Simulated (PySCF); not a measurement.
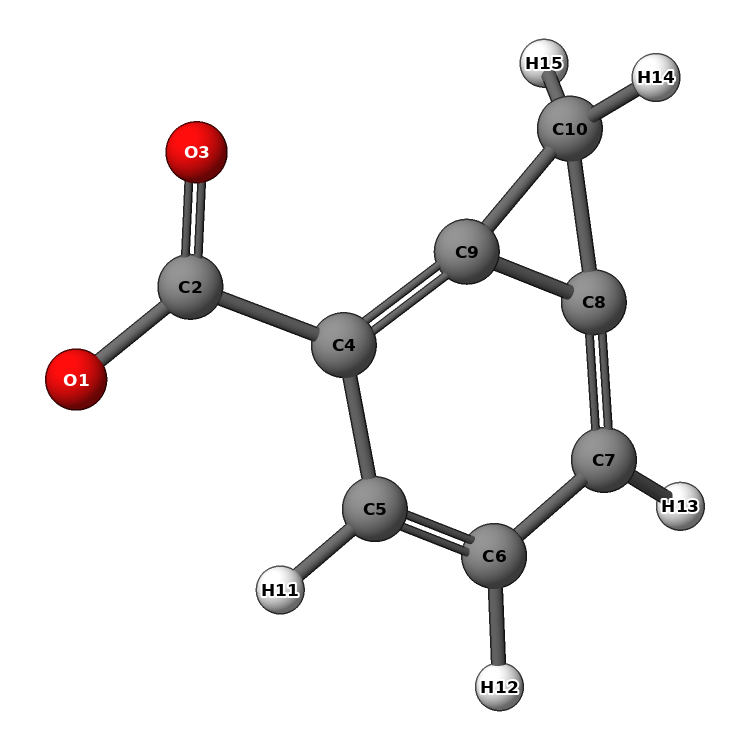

The questions are on isotropic NMR shieldings of the C atoms. State: charge −1, singlet. Geometry: a frame of a GFN2-xTB molecular-dynamics simulation, not a minimum. Method: GIAO PBE0/pcSseg-1 NMR shielding, non-relativistic, gas phase (PySCF 2.14.0).

List the isotropic NMR shieldings of the C atoms.

| atom | σ (ppm) |
| --- | --- |
| C2 | 22.5 |
| C4 | 38.6 |
| C5 | 51.0 |
| C6 | 59.4 |
| C7 | 73.0 |
| C8 | 46.6 |
| C9 | 49.2 |
| C10 | 163.7 |

Run time: the PBE0/pcSseg-1 NMR shielding run behind this (15 atoms in its input) needed 77 s (wall time) on one thread (processor not recorded).
